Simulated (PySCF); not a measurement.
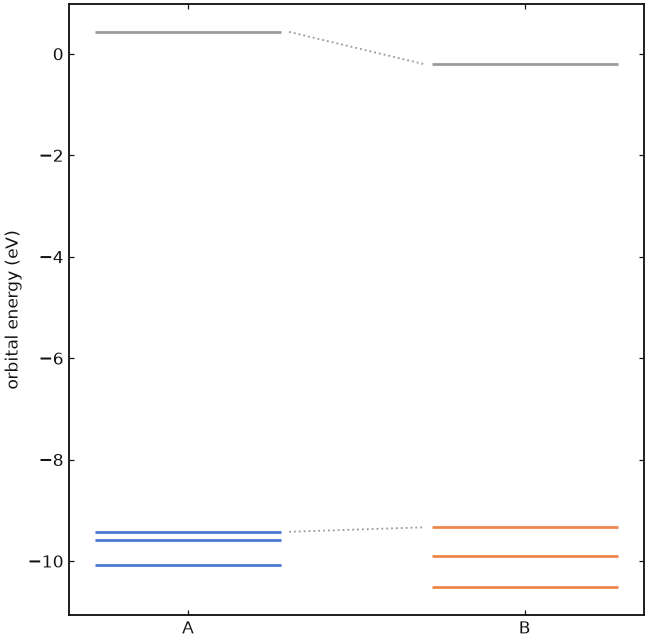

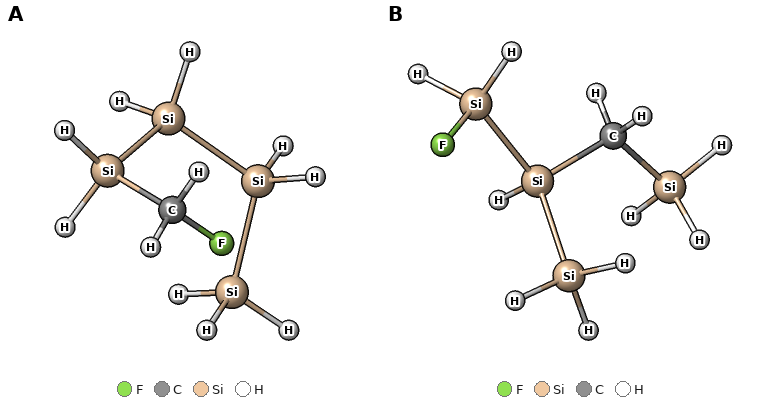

Related molecules: A is CH₁₁FSi₄, SMILES FC[SiH2][SiH2][SiH2][SiH3]; B is CH₁₁FSi₄, SMILES F[SiH2][Si@H]([SiH3])C[SiH3]. Frontier orbital energies, CAM-B3LYP/def2-SVPD, PySCF 2.14.0, at a GFN2-xTB geometry (no frequency check); drawn are at most three filled levels and, in grey, the LUMO with any level within 0.03 eV of it; dotted lines join the HOMOs and the LUMOs.

Question: What does the change do to the frontier levels?

Answer: From A to B the HOMO rises by 0.09 eV and the LUMO falls by 0.64 eV, so the separation goes from 9.86 to 9.13 eV.

Caveats, for all or some of the runs: empty levels above zero depend strongly on the basis; one conformer of a flexible molecule; the tight-binding geometry is rougher than a DFT one and adds to the error.

Of two timed runs behind this (TDDFT CAM-B3LYP/def2-SVPD; inputs of 17 atoms), the shorter took 64 s of wall time and the longer 66 s, on one thread of Arm Neoverse V1. The hosts were shared with other jobs, which can slow a run.
